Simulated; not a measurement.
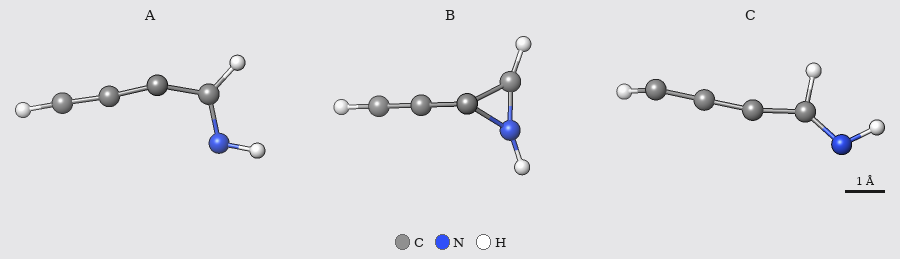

3 geometries from one relaxation of C$_{4}$H$_{3}$N, in shuffled order. The picture is a ball-and-stick view, seen face on.



Level of theory: RKS PBE-D4/def2-SVP. Settings: force threshold 0.03 eV/Å; at most 250 steps.

**Order the frames from highest to lowest energy.**

B, A, C. They are steps 0, 16, 55, at +2.020 eV, +0.250 eV relative to the last. The largest move after the best rigid fit is that of an H atom, 1.78 Å. Largest moves by element: H 1.78 Å, N 0.93 Å, C 0.84 Å. Among the contacts that change: C–N 1.507 → 2.495 Å, C–C 1.507 → 1.370 Å, C–C 1.202 → 1.293 Å, C–H 1.074 → 1.137 Å. Bond angles that change, for instance: N–C–C 65.1° → 138.8°, C–C–C 114.3° → 168.3°, C–N–H 158.6° → 110.0°. Over 45 accepted moves (55 points after the start) the energy falls by 2.020 eV. The largest force component goes from 3.9 to 0.016 eV/Å. The line search rejected the trial steps at points 14, 24, 27, 34, 39, 41, 44, 50 and more of the run, counted from 0. The run took 79 s on 2 threads of Intel Xeon Platinum 8259CL @ 2.50GHz, on a shared host.
